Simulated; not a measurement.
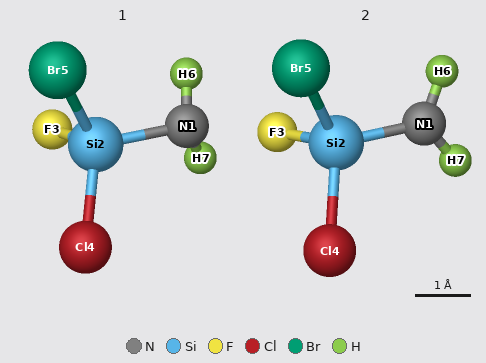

Two geometries of SiNH$_{2}$BrClF (coarse preliminary run), drawn at one scale. One is the start of a relaxation, the other its converged end. Style: ball-and-stick. Shown at a tilt.

Method: RKS PBE-D4/def2-SVP. Settings: force threshold 0.03 eV/Å; at most 200 steps.

### Which geometry has the lower energy?

Structure 2 is the relaxed one. The start comes from a force field. The energy falls by 9.65 kcal/mol in 12 accepted moves (13 points after the start). Largest force component: 3.1 eV/Å at the start, 0.013 eV/Å at the end. The line search rejected the trial step at point 12 of the run, counted from 0. The forces were under the threshold at step 9 (counted from 0), but the run went on from there. The largest move after the best rigid fit is that of F3, 0.34 Å. Largest moves by element: F 0.34 Å, H 0.25 Å, N 0.17 Å, Si 0.10 Å, Cl 0.07 Å, Br 0.04 Å. Near-neighbour distances that change, for instance: Si2–Cl4 1.960 → 2.058 Å, N1–H7 0.967 → 1.022 Å, N1–Si2 1.749 → 1.702 Å, Si2–F3 1.597 → 1.632 Å. Bond angles that change, for instance: Si2–N1–H6 104.0° → 121.5°, Si2–N1–H7 106.8° → 121.2°, N1–Si2–F3 105.1° → 115.0°. The run took of the order of 80 core-seconds on a shared host.
